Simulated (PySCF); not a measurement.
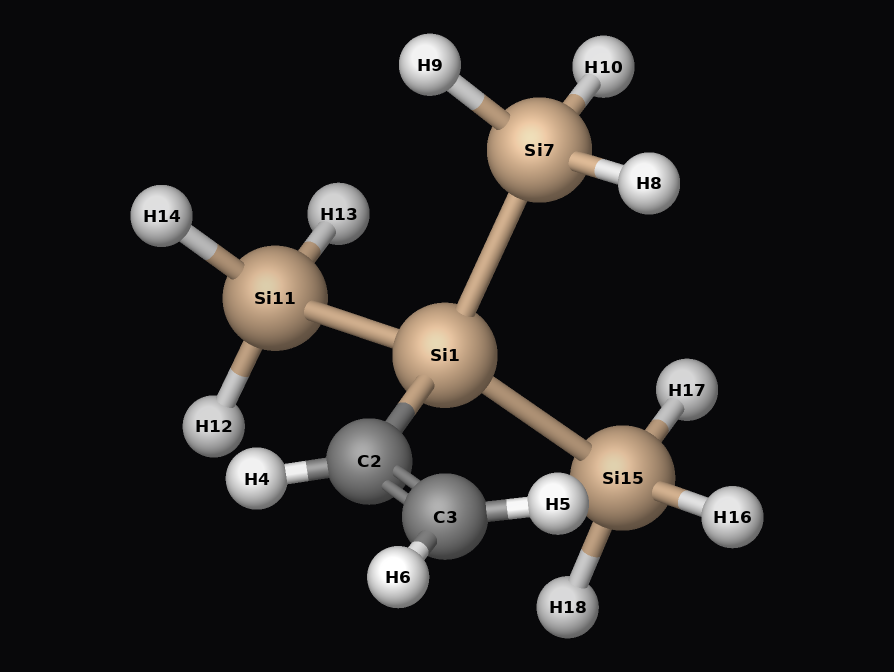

The geometry was computed by an optimisation with PBE0-D3(BJ)/def2-SVP. No frequency run is at hand to confirm it as a minimum. Properties computed with delta-SCF UKS SCAN, pcX-2 on the ionised atom (unc-x2c-TZVPall on a metal), pcseg-1 elsewhere, spin-free X2C (PySCF 2.14.0).

Give the core-electron binding energies (to vacuum; p and d levels without spin–orbit splitting) of Si1 1s, Si1 2p, C2 1s, C3 1s, Si7 1s, Si7 2p.

```csv
atom,level,binding energy (eV)
Si1,1s,1845.4
Si1,2p,106.0
C2,1s,290.1
C3,1s,290.2
Si7,1s,1845.9
Si7,2p,106.4
```

Time and hardware: the PySCF run behind this (18 atoms in its input) took 46 s of wall time on one thread of Intel Xeon 6975P-C, with a peak memory of 0.9 GiB. The host was shared, so the time is rough.
